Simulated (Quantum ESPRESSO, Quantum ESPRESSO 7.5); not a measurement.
# black arsenene, 1 layer: a series in strain along the second axis

What law, if any, do the results for black arsenene, 1 layer follow against strain along the second axis?

Calculated with Quantum ESPRESSO 7.5; plane-wave DFT, PBE, GBRV ultrasoft pseudopotentials.

## Step 1: Set-up

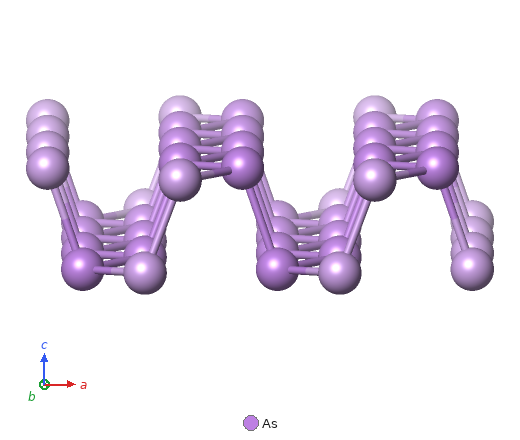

The starting structure, seen nearly edge on (arsenic purple). 2×3×1 cells are drawn. Some periodic images of atoms are drawn too.

The cell holds 4 atoms: 4 As. Its edges and angles: a = 4.750 Å, b = 3.680 Å, c = 17.480 Å, α = 90.0°, β = 90.0°, γ = 90.0°. It derives from As. Vacuum lies along c.

Set-up: Cell and atoms are first relaxed; each strained cell is then held, the other axis too, and the atoms relax in it. A periodic run with 15 Å of vacuum in the starting cell gives the vacuum levels, and bands follow along a path.

Members -2, -1, 0, 1 and 2 took the same steps and show in the table alone.

## Step 2: Relaxing cell and ions of the reference

What the set-up leaves free in this member is relaxed.

Contents of ref.relax.in:

```
&control
  prefix = 'ref.relax'
  outdir = './out'
  pseudo_dir = './pseudo'
  nstep = 80
  forc_conv_thr = 0.0004
  calculation = 'vc-relax'
  etot_conv_thr = 1e-06
/
&system
  ibrav = 0
  nat = 4
  ntyp = 1
  ecutwfc = 50
  ecutrho = 250
  occupations = 'smearing'
  smearing = 'fd'
  degauss = 0.004
/
&electrons
  conv_thr = 1e-09
  mixing_beta = 0.4
  electron_maxstep = 120
  mixing_mode = 'plain'
/
&ions
/
&cell
  cell_dofree = '2Dxy'
  press_conv_thr = 0.3
/
ATOMIC_SPECIES
  As  74.9216  as_pbe_v1.uspp.F.UPF
CELL_PARAMETERS angstrom
  4.75000000000000 0.00000000000000 0.00000000000000
  0.00000000000000 3.68000000000000 0.00000000000000
  0.00000000000000 0.00000000000000 17.48000000000000
ATOMIC_POSITIONS crystal
  As  0.090000000000 0.000000000000 0.429061784897
  As  0.410000000000 0.500000000000 0.434782608696
  As  0.590000000000 0.500000000000 0.565217391304
  As  0.910000000000 0.000000000000 0.570938215103
K_POINTS automatic
  8 8 1 0 0 0
```

Launch:

```sh
$ OMP_NUM_THREADS=1 mpirun -n 4 pw.x -nk 4 -in ref.relax.in > ref.relax.out
```

Log:

```text
Program PWSCF v.7.5 starts
[citation notice left out]

     Parallel version (MPI & OpenMP), running on       4 processor cores
     Number of MPI processes:                 4
     Threads/MPI process:                     1

     MPI processes distributed on     1 nodes
[...]
Current dimensions of program PWSCF are:
     Max number of different atomic species (ntypx) = 10
     Max number of k-points (npk) =  40000
     Max angular momentum in pseudopotentials (lmaxx) =  4
     Message from routine setup:
     using ibrav=0 with symmetry is DISCOURAGED, use correct ibrav instead

     K-points division:     npool     =       4
     Subspace diagonalization in iterative solution of the eigenvalue problem:
     a serial algorithm will be used

     G-vector sticks info
     --------------------
     sticks:   dense  smooth     PW     G-vecs:    dense   smooth      PW
     Sum        1247     999    289               137777    98583   15577

     Using Slab Decomposition

     bravais-lattice index     =            0
     lattice parameter (alat)  =       8.9762  a.u.
     unit-cell volume          =    2061.9563 (a.u.)^3
     number of atoms/cell      =            4
     number of atomic types    =            1
     number of electrons       =        20.00
     number of Kohn-Sham states=           14
     kinetic-energy cutoff     =      50.0000  Ry
     charge density cutoff     =     250.0000  Ry
     scf convergence threshold =      1.0E-09
     mixing beta               =       0.4000
     number of iterations used =            8  plain     mixing
     energy convergence thresh.=      1.0E-06
     force convergence thresh. =      4.0E-04
     press convergence thresh. =      3.0E-01
     Exchange-correlation= SLA  PW   PBE  PBE
                           (   1   4   3   4   0   0   0)
     nstep                     =           80

     celldm(1)=   8.976199  celldm(2)=   0.000000  celldm(3)=   0.000000
     celldm(4)=   0.000000  celldm(5)=   0.000000  celldm(6)=   0.000000

     crystal axes: (cart. coord. in units of alat)
               a(1) = (   1.000000   0.000000   0.000000 )
               a(2) = (   0.000000   0.774737   0.000000 )
               a(3) = (   0.000000   0.000000   3.680000 )

     reciprocal axes: (cart. coord. in units 2 pi/alat)
               b(1) = (  1.000000  0.000000  0.000000 )
               b(2) = (  0.000000  1.290761  0.000000 )
               b(3) = (  0.000000  0.000000  0.271739 )

     PseudoPot. # 1 for As read from file:
     ./pseudo/as_pbe_v1.uspp.F.UPF
     Pseudo is Ultrasoft + core correction, Zval =  5.0
     Generated by new atomic code, or converted to UPF format
     Using radial grid of  875 points,  6 beta functions with:
                l(1) =   0
                l(2) =   0
                l(3) =   1
                l(4) =   1
                l(5) =   2
                l(6) =   2
     Q(r) pseudized with  8 coefficients,  rinner =    1.300   1.300   1.300
                                                       1.300   1.300

     atomic species   valence    mass     pseudopotential
     As                5.00    74.92160     As( 1.00)

      4 Sym. Ops., with inversion, found

   Cartesian axes

     site n.     atom                  positions (alat units)
         1        As     tau(   1) = (   0.0900000   0.0000000   1.5789474  )
         2        As     tau(   2) = (   0.4100000   0.3873684   1.6000000  )
         3        As     tau(   3) = (   0.5900000   0.3873684   2.0800000  )
         4        As     tau(   4) = (   0.9100000   0.0000000   2.1010526  )

     number of k points=    25  Fermi-Dirac smearing, width (Ry)=  0.0040
                       cart. coord. in units 2pi/alat
        k(    1) = (   0.0000000   0.0000000   0.0000000), wk =   0.0312500
        k(    2) = (   0.0000000   0.1613451   0.0000000), wk =   0.0625000
        k(    3) = (   0.0000000   0.3226902   0.0000000), wk =   0.0625000
        k(    4) = (   0.0000000   0.4840353   0.0000000), wk =   0.0625000
        k(    5) = (   0.0000000  -0.6453804   0.0000000), wk =   0.0312500
        k(    6) = (   0.1250000   0.0000000   0.0000000), wk =   0.0625000
        k(    7) = (   0.1250000   0.1613451   0.0000000), wk =   0.1250000
        k(    8) = (   0.1250000   0.3226902   0.0000000), wk =   0.1250000
        k(    9) = (   0.1250000   0.4840353   0.0000000), wk =   0.1250000
        k(   10) = (   0.1250000  -0.6453804   0.0000000), wk =   0.0625000
[...]
k(   25) = (  -0.5000000  -0.6453804   0.0000000), wk =   0.0312500

     Dense  grid:   137777 G-vectors     FFT dimensions: (  45,  36, 180)

     Smooth grid:    98583 G-vectors     FFT dimensions: (  45,  32, 150)

     Estimated max dynamical RAM per process >     220.54 MB

     Estimated total dynamical RAM >     781.27 MB

     Initial potential from superposition of free atoms

     starting charge      19.9990, renormalised to      20.0000

     negative rho (up, down):  1.370E-04 0.000E+00
     Starting wfcs are   16 randomized atomic wfcs

     total cpu time spent up to now is        1.4 secs

     per-process dynamical memory:    98.9 Mb

     Self-consistent Calculation

     iteration #  1     ecut=    50.00 Ry     beta= 0.40
     Davidson diagonalization with overlap
     ethr =  1.00E-02,  avg # of iterations =  2.2

     Threshold (ethr) on eigenvalues was too large:
     Diagonalizing with lowered threshold

     Davidson diagonalization with overlap
     ethr =  2.39E-04,  avg # of iterations =  2.4

     negative rho (up, down):  2.511E-05 0.000E+00

     total cpu time spent up to now is        5.8 secs

     total energy              =    -161.04761901 Ry
     estimated scf accuracy    <       0.04706634 Ry

     iteration #  2     ecut=    50.00 Ry     beta= 0.40
[...]
negative rho (up, down):  6.385E-05 0.000E+00

[...]
total energy              =    -161.04672456 Ry
     estimated scf accuracy    <       0.01345009 Ry

     iteration #  3     ecut=    50.00 Ry     beta= 0.40
[...]
negative rho (up, down):  9.532E-05 0.000E+00

[...]
total energy              =    -161.04792373 Ry
     estimated scf accuracy    <       0.00036773 Ry

     iteration #  4     ecut=    50.00 Ry     beta= 0.40
[...]
negative rho (up, down):  1.151E-04 0.000E+00

[...]
total energy              =    -161.04819873 Ry
     estimated scf accuracy    <       0.00010571 Ry

[...]
estimated scf accuracy    <       0.00056581 Ry

[...]
iteration #  8     ecut=    50.00 Ry     beta= 0.40
[...]
negative rho (up, down):  1.512E-04 0.000E+00

[...]
End of self-consistent calculation

[...]
the Fermi energy is    -1.0046 ev

!    total energy              =    -161.07493326 Ry
     estimated scf accuracy    <          5.8E-10 Ry
     smearing contrib. (-TS)   =      -0.00000192 Ry
     internal energy E=F+TS    =    -161.07493133 Ry

     The total energy is F=E-TS. E is the sum of the following terms:
     one-electron contribution =    -226.06763688 Ry
     hartree contribution      =     117.43585248 Ry
     xc contribution           =    -126.02462300 Ry
     ewald contribution        =      73.58147607 Ry

     convergence has been achieved in   8 iterations

     negative rho (up, down):  1.512E-04 0.000E+00

     Forces acting on atoms (cartesian axes, Ry/au):

     atom    1 type  1   force =    -0.00900568   -0.00000000    0.00830501
     atom    2 type  1   force =     0.00932842    0.00000000   -0.01139771
     atom    3 type  1   force =    -0.00932842    0.00000000    0.01139771
     atom    4 type  1   force =     0.00900568   -0.00000000   -0.00830501

     Total force =     0.027093     Total SCF correction =     0.000014

     Computing stress (Cartesian axis) and pressure

     negative rho (up, down):  1.512E-04 0.000E+00
          total   stress  (Ry/bohr**3)                   (kbar)     P=        1.42
   0.00002177   0.00000000  -0.00000022            3.20        0.00       -0.03
   0.00000000   0.00000158   0.00000000            0.00        0.23        0.00
  -0.00000022   0.00000000   0.00000554           -0.03        0.00        0.81

     Energy error            =      9.1E-03 Ry
     Gradient error          =      1.1E-02 Ry/Bohr
     Cell gradient error     =      3.2E+00 kbar

     number of scf cycles    =   3
     number of bfgs steps    =   2

     enthalpy           old  =    -161.0658248657 Ry
     enthalpy           new  =    -161.0749332579 Ry

     CASE: enthalpy          _new < enthalpy          _old

     new trust radius        =       0.0372070237 bohr
     new conv_thr            =       0.0000000003 Ry

     new unit-cell volume =   2095.12686 a.u.^3 (   310.46577 Ang^3 )
     density =      1.60289 g/cm^3

CELL_PARAMETERS (angstrom)
   4.800669828   0.000000000   0.000000000
   0.000000000   3.699733634   0.000000000
   0.000000000   0.000000000  17.480000000

ATOMIC_POSITIONS (crystal)
As               0.0726277911        0.0000000000        0.4313368553
As               0.4276856818        0.5000000000        0.4316844204
As               0.5723143182        0.5000000000        0.5683155796
As               0.9273722089        0.0000000000        0.5686631447

[...]
NEW-OLD atomic charge density approx. for the potential
     New effective cutoffs (rho, wfc):  249.73   49.99

     negative rho (up, down):  1.658E-04 0.000E+00

     total cpu time spent up to now is       86.9 secs

     per-process dynamical memory:   106.1 Mb

[...]
!    total energy              =    -161.07595314 Ry
[...]
Total force =     0.004760     Total SCF correction =     0.000011
[...]
number of bfgs steps    =   3
[...]
new trust radius        =       0.0040094432 bohr
[...]
!    total energy              =    -161.07598301 Ry
[...]
Total force =     0.002759     Total SCF correction =     0.000003
[...]
number of bfgs steps    =   4
[...]
new trust radius        =       0.0044103814 bohr
[...]
!    total energy              =    -161.07600774 Ry
[...]
Total force =     0.000840     Total SCF correction =     0.000005
[...]
number of bfgs steps    =   5
[...]
new trust radius        =       0.0066161127 bohr
[...]
!    total energy              =    -161.07602484 Ry
[...]
Total force =     0.001478     Total SCF correction =     0.000001
[...]
number of bfgs steps    =   6
[...]
new trust radius        =       0.0066216454 bohr
[...]
!    total energy              =    -161.07603501 Ry
[...]
Total force =     0.002352     Total SCF correction =     0.000004
[...]
number of bfgs steps    =   7
[...]
new trust radius        =       0.0072847448 bohr
[...]
!    total energy              =    -161.07604561 Ry
[...]
!    total energy              =    -161.07606509 Ry
[...]
Total force =     0.000302     Total SCF correction =     0.000000
[...]
number of bfgs steps    =  12
[...]
new trust radius        =       0.0019228558 bohr
[...]
!    total energy              =    -161.07606626 Ry
[...]
Total force =     0.000570     Total SCF correction =     0.000001
[...]
number of bfgs steps    =  13
[...]
new trust radius        =       0.0028836805 bohr
[...]
Self-consistent Calculation

     iteration #  1     ecut=    50.00 Ry     beta= 0.40
     Davidson diagonalization with overlap
     ethr =  1.00E-06,  avg # of iterations =  2.0

     Threshold (ethr) on eigenvalues was too large:
     Diagonalizing with lowered threshold

     Davidson diagonalization with overlap
     ethr =  6.01E-11,  avg # of iterations =  9.3

     negative rho (up, down):  1.510E-04 0.000E+00

     total cpu time spent up to now is      330.6 secs

     total energy              =    -161.07606769 Ry
     estimated scf accuracy    <       0.00000002 Ry

[...]
iteration #  5     ecut=    50.00 Ry     beta= 0.40
[...]
negative rho (up, down):  1.510E-04 0.000E+00

[...]
End of self-consistent calculation

          k = 0.0000 0.0000 0.0000 ( 12305 PWs)   bands (ev):

   -15.2736 -13.2087 -10.6160  -7.5783  -5.9257  -5.0367  -4.0051  -2.8983
    -2.4760  -1.4831  -0.5573   0.7328   1.1351   1.7920

          k = 0.0000 0.1611 0.0000 ( 12283 PWs)   bands (ev):

   -15.1272 -13.0526 -10.7659  -7.8021  -5.7987  -4.9028  -4.5456  -3.0472
    -2.8202  -1.5888  -0.4173   0.9901   1.7602   1.7661

          k = 0.0000 0.3223 0.0000 ( 12292 PWs)   bands (ev):

   -14.6952 -12.5890 -11.2721  -8.5380  -5.4444  -5.1959  -4.5260  -3.6246
    -2.7421  -1.9535  -0.1436  -0.0318   1.4554   1.6908

          k = 0.0000 0.4834 0.0000 ( 12316 PWs)   bands (ev):

   -14.0019 -12.1226 -11.8337  -9.6567  -5.2662  -5.0010  -4.0146  -3.6771
    -3.0695  -2.5729  -0.3110   0.1120   0.3650   1.0540

          k = 0.0000-0.6445 0.0000 ( 12328 PWs)   bands (ev):

   -13.1056 -13.1029 -10.8265 -10.8249  -4.9534  -4.9504  -3.6593  -3.6592
    -3.1601  -3.1571  -0.1985  -0.1958   0.4591   0.4611

          k = 0.1241 0.0000 0.0000 ( 12298 PWs)   bands (ev):

   -15.2031 -13.2694 -10.6581  -7.9589  -5.6654  -4.7684  -3.9367  -2.6223
    -2.4958  -1.8917  -0.2392   0.7980   0.8599   1.6635

[...]
the Fermi energy is    -0.9622 ev

!    total energy              =    -161.07606768 Ry
     estimated scf accuracy    <          2.1E-12 Ry
     smearing contrib. (-TS)   =      -0.00000190 Ry
     internal energy E=F+TS    =    -161.07606579 Ry

     The total energy is F=E-TS. E is the sum of the following terms:
     one-electron contribution =    -226.58952972 Ry
     hartree contribution      =     117.72943090 Ry
     xc contribution
[key lines of the parts left out:]
convergence has been achieved in   5 iterations
```

The job ended after 8.5 min (4 MPI ranks of Arm Neoverse V1, shared host; peak memory 0.94 GiB; 34 min of CPU time).

Relaxation path:

| step | energy less that of the first step (eV) | largest force (eV/Å) | volume (Å³) |
| --- | --- | --- | --- |
| 1 | 0.0000 | 1.8732 | 305.55 |
| 2 | -0.2393 | 1.1282 | 307.74 |
| 3 | -0.3632 | 0.3787 | 309.78 |
| 4 | -0.3771 | 0.0807 | 310.47 |
| 5 | -0.3775 | 0.0477 | 310.33 |
| 6 | -0.3778 | 0.0144 | 310.09 |
| 7 | -0.3781 | 0.0203 | 309.71 |
| 8 | -0.3782 | 0.0329 | 309.34 |
| 9 | -0.3783 | 0.0370 | 308.94 |
| 10 | -0.3785 | 0.0276 | 308.32 |
| 11 | -0.3786 | 0.0110 | 308.09 |
| 12 | -0.3786 | 0.0026 | 308.08 |
| 13 | -0.3786 | 0.0045 | 308.11 |
| 14 | -0.3786 | 0.0095 | 308.11 |
| 15 | -0.3786 | 0.0129 | 308.07 |
| 16 | -0.3787 | 0.0155 | 308.00 |
| 17 | -0.3787 | 0.0171 | 307.87 |
| 18 | -0.3788 | 0.0172 | 307.67 |
| 19 | -0.3788 | 0.0144 | 307.34 |
| 20 | -0.3788 | 0.0099 | 307.00 |
| 21 | -0.3788 | 0.0070 | 306.94 |
| 22 | -0.3789 | 0.0070 | 306.94 |

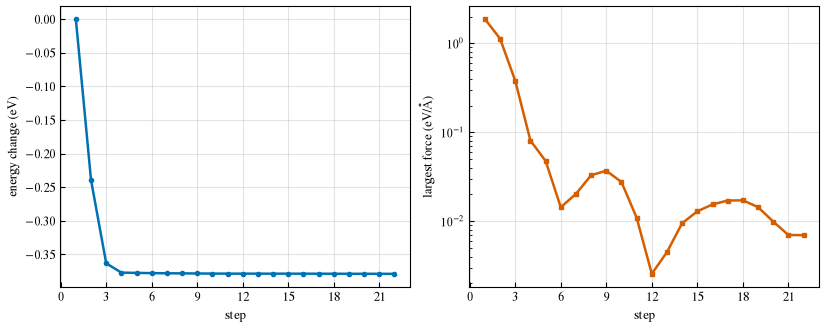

Energy and largest force along the relaxation.

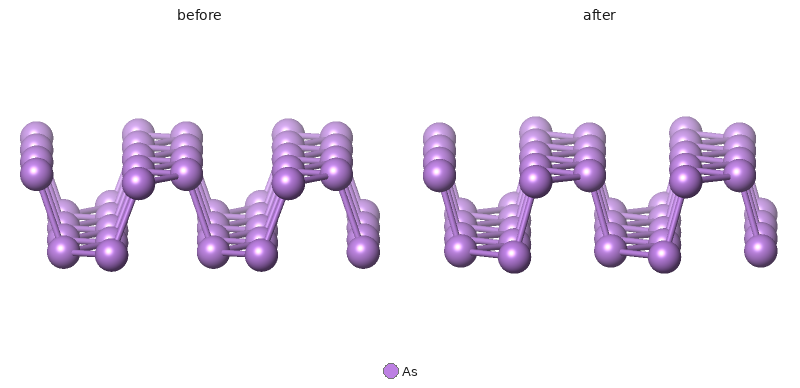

The structure before and after the relaxation, drawn at the same scale.

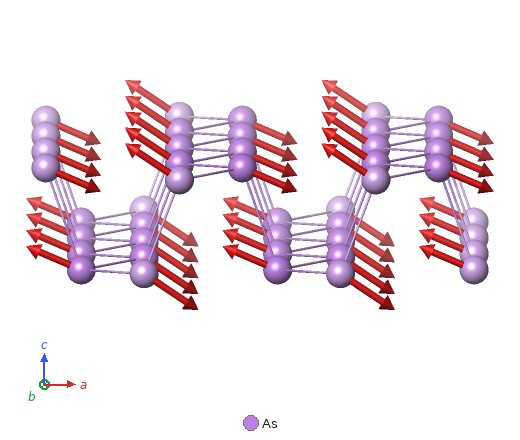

Displacements in the relaxation, exaggerated, measured against the changing cell; the longest in the cell stands for 0.11 Å. 2×3×1 cells are drawn. Some periodic images of atoms are drawn too.

| cell as run | before | after | change |
| --- | --- | --- | --- |
| a (Å) | 4.750 | 4.756 | +0.1 % |
| b (Å) | 3.680 | 3.692 | +0.3 % |

The atoms that moved most (Å, along periodic axes as changes of fractional coordinates times the final cell, across vacuum about the mean position):

```csv
atom,dx,dy,dz,length
As3,-0.091,0.000,0.061,0.110
As2,0.091,0.000,-0.061,0.110
As1,-0.090,0.000,0.039,0.098
As4,0.090,0.000,-0.039,0.098
```

 The last row is no step: it is a fresh SCF in the final cell with a new plane-wave basis, -0 meV from the row before.

Read from the output:

* free energy: -2191.5518 eV
* Fermi energy: -0.9328 eV

(Part 1 of 6 ends here.)

[Logs are printed without paths, hosts, clocks, repeated set-up lines and the standing remarks that a program may print on its own settings, such as how far it seeks lower states.]

[Hosts, paths, dates, database ids (printed as entryN), source tags and the programs' standing remarks are cut or masked in the printed files.]

[Maps of the electrostatic potential energy from the unnamed code leave out the sawtooth potential of an applied field or a dipole correction, so their vacuum need not be flat; planar profiles and work functions include it.]
